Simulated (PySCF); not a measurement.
**C₆H₁₁B: a tour of settings**

Aim: see how C₆H₁₁B (`B(C1CC1)C1CC1`) answers to the choice of functional, basis, grid and SCF options.

Computed with PySCF 2.14.0, with density-fitted response routines of our own, on a single molecule in the gas phase. Atoms are numbered from 0 throughout.

### 1 Starting geometry

18 atoms, charge 0, multiplicity 1; geometry from: GFN2-xTB.

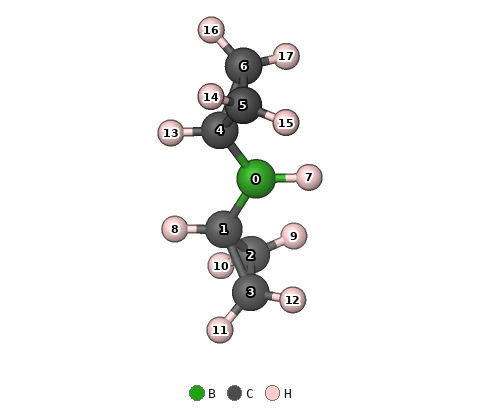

The starting geometry (boron green, carbon dark grey, hydrogen pink), atoms numbered.

### 2 Nuclear shieldings: PBE0/pcSseg-1

The job: settings as JSON, then the geometry in Å.

```
{"job": {"kind": "nmr", "xc": "PBE0", "basis": "pcSseg-1"}, "charge": 0, "multiplicity": 1}
B      0.049107    -0.282844     0.290453
C      1.210363     0.737009     0.273396
C      2.335054     0.639917     1.291875
C      2.610165     0.292221    -0.120624
C     -1.379167     0.139730    -0.123043
C     -2.278429    -0.840670    -0.859414
C     -2.589157    -0.492931     0.545628
H      0.255458    -1.391953     0.615314
H      0.982434     1.756795    -0.022319
H      2.287453    -0.158464     2.016273
H      2.727689     1.564727     1.687741
H      3.196012     0.971810    -0.721339
H      2.751050    -0.746930    -0.375521
H     -1.536969     1.173776    -0.414728
H     -2.905822    -0.446683    -1.644870
H     -1.880782    -1.821413    -1.069958
H     -3.435749     0.145520     0.750227
H     -2.407470    -1.233299     1.309295
```

With the program's defaults for keys left out, this is: GIAO PBE0/pcSseg-1 NMR shielding, non-relativistic, gas phase.

Run with:

```console
$ OMP_NUM_THREADS=1 python probes_run.py task.json out
```

This one command runs all jobs of the session in turn.

What it wrote:

```text
coarse grid: 14424 points
cycle   1  E = -259.6050845513  dE =  9.217e-01  |g| = 3.946e-01  |ddm| = 3.598e+00
cycle   2  E = -259.6019079171  dE =  3.177e-03  |g| = 4.316e-01  |ddm| = 7.982e-01
cycle   3  E = -259.6513332309  dE = -4.943e-02  |g| = 3.788e-02  |ddm| = 4.307e-01
cycle   4  E = -259.6516115446  dE = -2.783e-04  |g| = 1.299e-02  |ddm| = 3.907e-02
cycle   5  E = -259.6516519580  dE = -4.041e-05  |g| = 3.821e-03  |ddm| = 1.427e-02
cycle   6  E = -259.6516550795  dE = -3.121e-06  |g| = 1.018e-03  |ddm| = 4.080e-03
final grid: 137552 points
cycle   7  E = -259.6926824372  dE = -4.581e-05  |g| = 9.634e-03  |ddm| = 3.217e-02
cycle   8  E = -259.6926730470  dE =  9.390e-06  |g| = 1.158e-02  |ddm| = 1.736e-02
cycle   9  E = -259.6927067749  dE = -3.373e-05  |g| = 5.018e-04  |ddm| = 9.073e-03
cycle  10  E = -259.6927068390  dE = -6.413e-08  |g| = 1.962e-04  |ddm| = 8.043e-04
cycle  11  E = -259.6927068494  dE = -1.032e-08  |g| = 6.219e-05  |ddm| = 2.643e-04
cycle  12  E = -259.6927068502  dE = -8.769e-10  |g| = 1.241e-05  |ddm| = 5.272e-05
converged SCF energy = -259.6927068502

GIAO shielding tensors (ppm)
atom      isotropic    diamagn.    paramagn.     s11        s22        s33       span
  0 B       17.322     189.987    -172.665    -64.230     13.137    103.058    167.289
  1 C      170.853     249.010     -78.156    120.417    173.452    218.691     98.274
  2 C      176.337     253.926     -77.589    149.513    177.434    202.065     52.552
  3 C      176.506     252.620     -76.114    149.877    177.733    201.908     52.031
  4 C      170.895     249.160     -78.265    120.485    173.477    218.724     98.239
  5 C      176.515     252.599     -76.084    149.791    177.731    202.021     52.230
  6 C      176.435     253.902     -77.467    149.652    177.543    202.111     52.459
  7 H       26.035      32.759      -6.724     19.862     27.155     31.086     11.224
  8 H       30.762      33.314      -2.552     24.347     29.602     38.337     13.989
  9 H       30.920      31.490      -0.570     25.229     27.615     39.916     14.687
 10 H       30.709      30.319       0.390     25.130     26.699     40.298     15.168
 11 H       30.713      30.372       0.341     25.154     26.684     40.301     15.148
 12 H       30.929      31.547      -0.618     25.262     27.626     39.899     14.637
 13 H       30.760      33.337      -2.577     24.357     29.588     38.335     13.978
 14 H       30.718      30.413       0.305     25.164     26.682     40.308     15.144
 15 H       30.934      31.578      -0.644     25.252     27.637     39.912     14.660
 16 H       30.709      30.364       0.345     25.142     26.687     40.297     15.156
 17 H       30.925      31.521      -0.596     25.221     27.628     39.927     14.707
```

It took 55 s on 1 thread of Intel Xeon Platinum 8259CL at 2.50GHz, shared host; peak memory 0.78 GiB.

Shifts follow as δ = σ(reference) − σ, with reference shieldings (ppm) from runs at the same level and on the same kind of geometry: 1H TMS 31.72, 13C TMS 186.9, 11B BF3·OEt2 100.1. The references are single molecules in the gas phase. Atoms listed in one row are averaged.

| atoms | environment | σ (ppm) | δ (ppm) | δ scaled to CDCl3 |
| --- | --- | --- | --- | --- |
| C1, C4 | three-membered-ring carbon | 170.9 | 16.1 | 13.8 |
| C2, C3, C5, C6 | three-membered-ring carbon | 176.4 | 10.5 | 8.3 |
| H7 | hydrogen on a boron bonded to 2 C | 26.03 | 5.68 | – |
| H10, H11, H14, H16 | hydrogen on a three-membered-ring carbon | 30.71 | 1.00 | 1.05 |
| H8, H13 | hydrogen on a three-membered-ring carbon | 30.76 | 0.96 | 1.01 |
| H9, H12, H15, H17 | hydrogen on a three-membered-ring carbon | 30.93 | 0.79 | 0.85 |
| B0 | boron bonded to 2 C, H | 17.3 | 82.7 | – |

The scaled column applies a straight-line fit of computed shieldings to shifts measured in CDCl3 (root-mean-square error 0.16 ppm for H, 1.9 ppm for C).

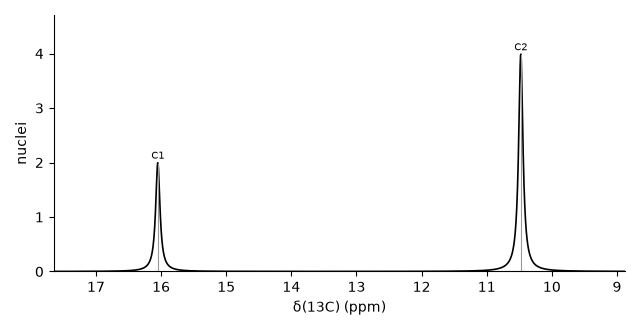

13C lines at the computed shifts, without couplings. Lines are broadened to a width of 0.08 ppm (Lorentzian).

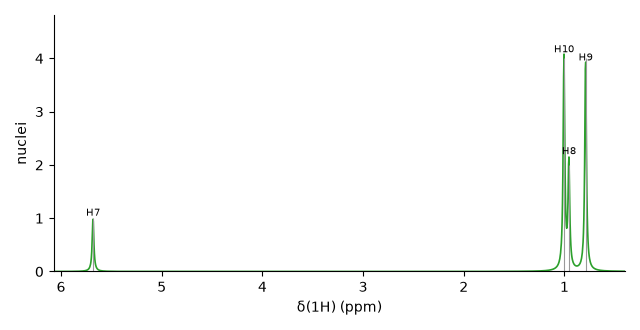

1H lines at the computed shifts, without couplings. Lines are broadened to a width of 0.02 ppm (Lorentzian).

Charges from the same density, by scheme (e):

| atoms | Mulliken | IAO | Hirshfeld | ESP fit |
| --- | --- | --- | --- | --- |
| B0 | 0.49 | 0.14 | 0.15 | 0.20 |
| C1, C4 | -0.47 | -0.27 | -0.11 | -0.18 |
| C2, C3, C5, C6 | -0.20 | -0.27 | -0.08 | -0.30 |

IAO charges:

B0 0.14; C1 -0.27; C2 -0.27; C3 -0.27; C4 -0.27; C5 -0.27; C6 -0.27; H7 -0.01; H8 0.14; H9 0.15; H10 0.15; H11 0.15; H12 0.15; H13 0.14; H14 0.15; H15 0.15; H16 0.15; H17 0.15

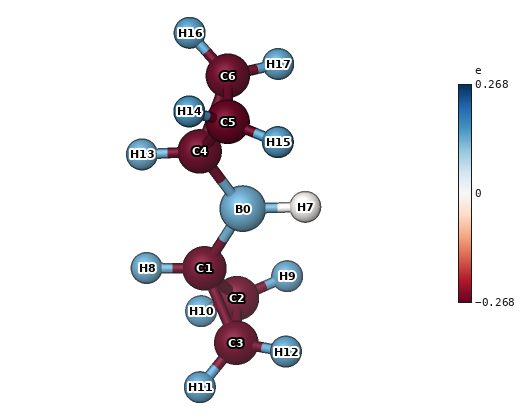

IAO charges, as colours on the atoms.

Mayer bond orders: B0–C1 0.99, C1–C2 0.92, C2–C3 1.00, B0–C4 0.99, C4–C5 0.92, C5–C6 1.00, C3–C1 0.92, C6–C4 0.92.

Ring of atoms C1, C2, C3: NICS(0) -43.6, NICS(1) -7.8, NICS(1)zz -23.5 ppm (means of both faces).

In rings of three or four atoms NICS is ruled by the nearby σ bonds, so it says little on aromaticity.

Ring of atoms C4, C5, C6: NICS(0) -43.6, NICS(1) -7.8, NICS(1)zz -23.5 ppm (means of both faces).

In rings of three or four atoms NICS is ruled by the nearby σ bonds, so it says little on aromaticity.

Orbitals, density, ELF and potential are computed afterwards from the orbital file.

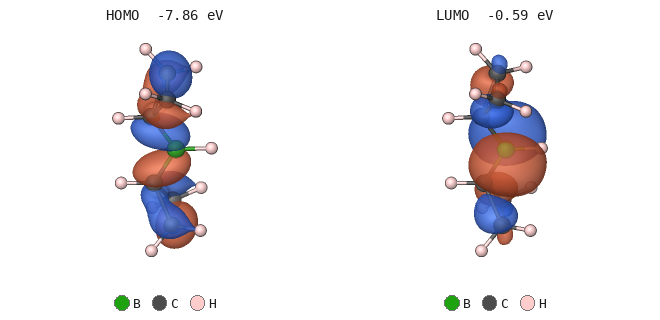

Frontier orbitals at PBE0/pcSseg-1; each surface holds 70 % of the orbital's density, blue and red mark the sign.

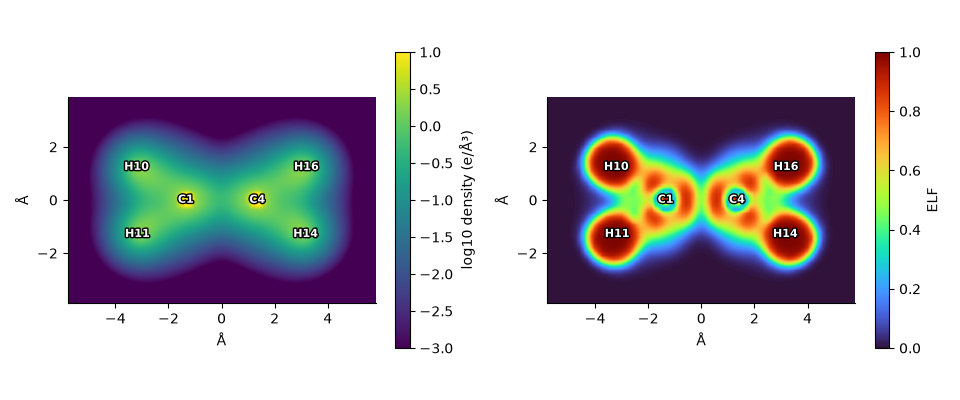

Density (left) and ELF (right) in a plane through or near 6 of the atoms.

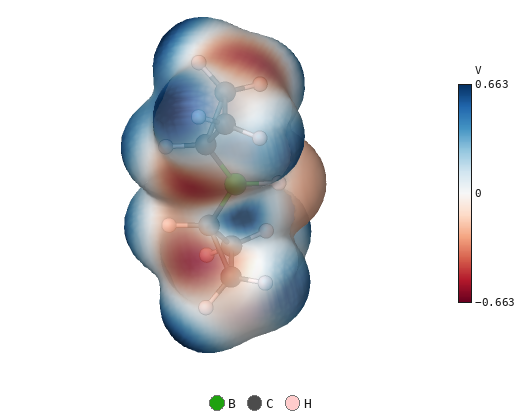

Electrostatic potential on the surface of density 0.002 e/bohr³; red is low, blue high. It runs from -0.48 V near C1 to 0.66 V near H11.

### 3 Ultraviolet spectrum: PBE0/def2-SVPD

Settings changed since step 2:

```diff
@@ -1,2 +1,2 @@
-{"job": {"kind": "nmr", "xc": "PBE0", "basis": "pcSseg-1"}, "charge": 0, "multiplicity": 1}
+{"job": {"kind": "uv", "xc": "PBE0", "basis": "def2-SVPD", "nstates": 6, "ntriplets": 2}, "charge": 0, "multiplicity": 1}
 B      0.049107    -0.282844     0.290453
```

Method: TDDFT PBE0/def2-SVPD, vertical, gas phase, core orbitals frozen in the response.

What it wrote:

```text
coarse grid: 14424 points
cycle   1  E = -259.4720541814  dE =  8.544e-01  |g| = 3.784e-01  |ddm| = 6.440e+00
cycle   2  E = -259.4682003718  dE =  3.854e-03  |g| = 4.172e-01  |ddm| = 1.434e+00
cycle   3  E = -259.5158749917  dE = -4.767e-02  |g| = 3.566e-02  |ddm| = 7.773e-01
cycle   4  E = -259.5161265781  dE = -2.516e-04  |g| = 1.425e-02  |ddm| = 1.174e-01
cycle   5  E = -259.5161743424  dE = -4.776e-05  |g| = 4.426e-03  |ddm| = 3.404e-02
cycle   6  E = -259.5161787639  dE = -4.422e-06  |g| = 1.210e-03  |ddm| = 1.253e-02
final grid: 137552 points
cycle   7  E = -259.5564852522  dE = -4.464e-05  |g| = 9.464e-03  |ddm| = 1.716e-01
cycle   8  E = -259.5564754197  dE =  9.832e-06  |g| = 1.142e-02  |ddm| = 3.148e-02
cycle   9  E = -259.5565092652  dE = -3.385e-05  |g| = 4.708e-04  |ddm| = 1.588e-02
cycle  10  E = -259.5565093211  dE = -5.588e-08  |g| = 1.945e-04  |ddm| = 2.109e-03
cycle  11  E = -259.5565093316  dE = -1.043e-08  |g| = 5.800e-05  |ddm| = 5.871e-04
cycle  12  E = -259.5565093323  dE = -7.952e-10  |g| = 1.156e-05  |ddm| = 1.258e-04
converged SCF energy = -259.5565093323

Static polarisability (au): isotropic 83.364, principal 70.373 72.403 107.318

Singlet excitations
state   eV       nm        f      main configurations
  1   5.8057    213.6   0.00000   H->L 0.97
  2   6.3493    195.3   0.00318   H-2->L 0.81, H-4->L 0.18
  3   6.5054    190.6   0.46348   H-1->L 0.98
  4   7.0457    176.0   0.00165   H-4->L 0.80, H-2->L 0.18
  5   7.2631    170.7   0.00216   H-3->L 0.95
  6   7.3205    169.4   0.00001   H-5->L 0.96

Triplet excitations (Tamm-Dancoff, eV): 5.2981 5.7540
```

It took 60 s on 1 thread of Intel Xeon Platinum 8259CL at 2.50GHz, shared host; peak memory 0.91 GiB.

The orbitals next to the gap, with their largest atomic shares:

| orbital | eV | atoms |
| --- | --- | --- |
| HOMO−3 | -8.91 | C4 20 %, C1 20 %, C3 10 % |
| HOMO−2 | -8.65 | B0 17 %, H7 14 %, C1 11 % |
| HOMO−1 | -8.16 | C1 20 %, C4 20 %, C3 11 % |
| HOMO | -7.88 | C2 14 %, C6 14 %, C5 13 % |
| LUMO | -0.62 | B0 42 %, C1 9 %, C4 9 % |
| LUMO+1 | 0.98 | B0 40 %, H7 6 %, H12 6 % |
| LUMO+2 | 1.20 | H8 15 %, H13 15 %, C1 9 % |

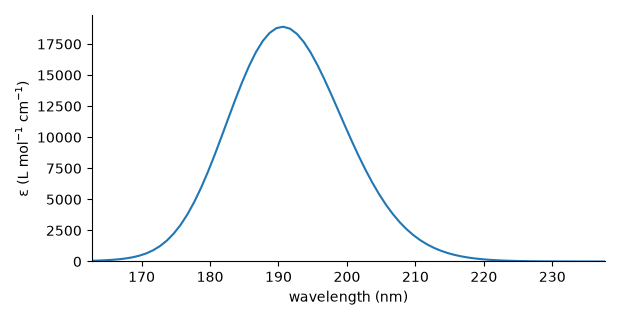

Absorption spectrum: each of the 6 states is a Gaussian band of 0.4 eV half-width at 1/e. Beyond the last state computed it falls off for lack of states.

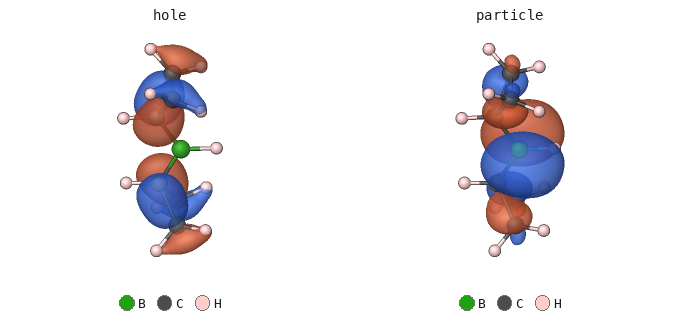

Leading natural transition orbitals of singlet state 3: the electron leaves the hole (left) for the particle orbital (right).

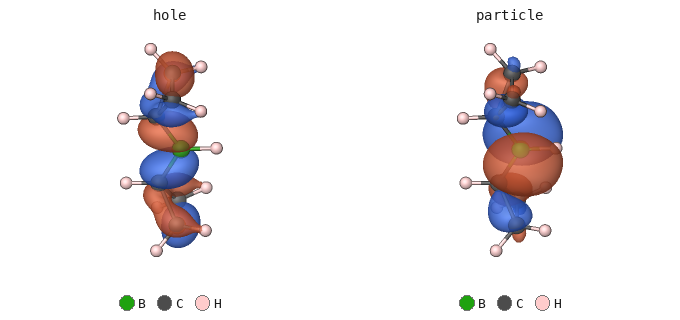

Leading natural transition orbitals of singlet state 1: the electron leaves the hole (left) for the particle orbital (right).

Ground-state properties from the same run:

| property | computed |
| --- | --- |
| dipole moment (D) | 0.50 |
| polarisability (Å³) | 12.35 |
| HOMO–LUMO gap (eV) | 7.26 |
| −ε(HOMO) (eV) | 7.88 |

### 4 Shielding tensors: revPBE/6-311G**

Settings changed since step 3:

```diff
@@ -1,2 +1,2 @@
-{"job": {"kind": "uv", "xc": "PBE0", "basis": "def2-SVPD", "nstates": 6, "ntriplets": 2}, "charge": 0, "multiplicity": 1}
+{"job": {"kind": "nmr", "xc": "revPBE", "basis": "6-311G**", "pop": true, "scf": {"guess": "vsap", "damp": 0.1}}, "charge": 0, "multiplicity": 1}
 B      0.049107    -0.282844     0.290453
```

Level: GIAO revPBE/6-311G** NMR shielding, non-relativistic, gas phase.

What it wrote:

```text
damping 0.10 in the first 6 cycles
final grid: 137552 points
cycle   1  E = -250.6188436874  dE =  7.338e+00  |g| = 5.057e+00  |ddm| = 2.362e+01
cycle   2  E = -230.9014976521  dE =  1.972e+01  |g| = 9.846e+00  |ddm| = 2.454e+01
cycle   3  E = -209.8050402359  dE =  2.110e+01  |g| = 7.995e+00  |ddm| = 4.673e+01
cycle   4  E = -179.5500752452  dE =  3.025e+01  |g| = 1.457e+01  |ddm| = 4.716e+01
cycle   5  E = -100.8612523150  dE =  7.869e+01  |g| = 1.761e+01  |ddm| = 5.021e+01
cycle   6  E = 7.3302568613  dE =  1.082e+02  |g| = 2.028e+01  |ddm| = 5.089e+01
cycle   7  E = 103.7760846865  dE =  9.645e+01  |g| = 2.157e+01  |ddm| = 2.504e+01
cycle   8  E = -196.5435909119  dE = -3.003e+02  |g| = 1.105e+01  |ddm| = 1.151e+02
cycle   9  E = -227.0916512242  dE = -3.055e+01  |g| = 9.024e+00  |ddm| = 1.138e+02
cycle  10  E = -252.7810919025  dE = -2.569e+01  |g| = 5.161e+00  |ddm| = 1.088e+01
cycle  11  E = -256.2980142675  dE = -3.517e+00  |g| = 2.957e+00  |ddm| = 7.245e+00
cycle  12  E = -259.5116203530  dE = -3.214e+00  |g| = 1.364e+00  |ddm| = 4.322e+00
cycle  13  E = -259.9430721106  dE = -4.315e-01  |g| = 5.982e-01  |ddm| = 1.644e+00
cycle  14  E = -260.0049493025  dE = -6.188e-02  |g| = 3.416e-01  |ddm| = 6.071e-01
cycle  15  E = -260.0321689332  dE = -2.722e-02  |g| = 7.553e-02  |ddm| = 2.211e-01
cycle  16  E = -260.0336818115  dE = -1.513e-03  |g| = 2.150e-02  |ddm| = 9.537e-02
cycle  17  E = -260.0337923160  dE = -1.105e-04  |g| = 8.365e-03  |ddm| = 3.237e-02
cycle  18  E = -260.0338130268  dE = -2.071e-05  |g| = 2.990e-03  |ddm| = 1.108e-02
cycle  19  E = -260.0338152721  dE = -2.245e-06  |g| = 8.772e-04  |ddm| = 3.042e-03
cycle  20  E = -260.0338154819  dE = -2.098e-07  |g| = 1.114e-04  |ddm| = 8.459e-04
cycle  21  E = -260.0338154850  dE = -3.074e-09  |g| = 4.865e-05  |ddm| = 1.615e-04
cycle  22  E = -260.0338154856  dE = -5.965e-10  |g| = 1.341e-05  |ddm| = 5.477e-05
converged SCF energy = -260.0338154856

GIAO shielding tensors (ppm)
atom      isotropic    diamagn.    paramagn.     s11        s22        s33       span
  0 B       21.088     192.608    -171.520    -59.646     20.476    102.436    162.082
  1 C      167.848     244.748     -76.899    119.731    170.804    213.010     93.279
  2 C      174.092     251.834     -77.742    148.954    176.220    197.102     48.148
  3 C      174.227     251.211     -76.984    149.308    176.506    196.867     47.560
  4 C      167.889     244.855     -76.966    119.793    170.830    213.042     93.249
  5 C      174.245     251.190     -76.945    149.224    176.517    196.994     47.769
  6 C      174.189     251.810     -77.621    149.099    176.331    197.137     48.038
  7 H       26.160      33.578      -7.418     19.598     27.720     31.162     11.564
  8 H       31.024      32.607      -1.583     25.168     30.112     37.793     12.625
  9 H       31.248      31.573      -0.326     25.895     28.367     39.481     13.586
 10 H       31.075      30.612       0.463     25.873     27.534     39.816     13.943
 11 H       31.075      30.753       0.322     25.898     27.511     39.816     13.918
 12 H       31.252      31.724      -0.472     25.921     28.375     39.459     13.538
 13 H       31.024      32.627      -1.603     25.179     30.100     37.792     12.613
 14 H       31.081      30.785       0.296     25.908     27.511     39.824     13.917
 15 H       31.257      31.749      -0.492     25.911     28.387     39.473     13.562
 16 H       31.074      30.644       0.430     25.885     27.522     39.815     13.930
 17 H       31.252      31.598      -0.346     25.885     28.379     39.492     13.608
```

Run time: 1.9 min. Hardware: 1 thread of Intel Xeon Platinum 8259CL at 2.50GHz, shared host; peak memory 0.73 GiB.

This run: σ C1 167.9, C2 174.2, B0 21.1, H7 26.16, H8 31.02 ppm (means over like atoms).

(Part 1 of 2 ends here.)
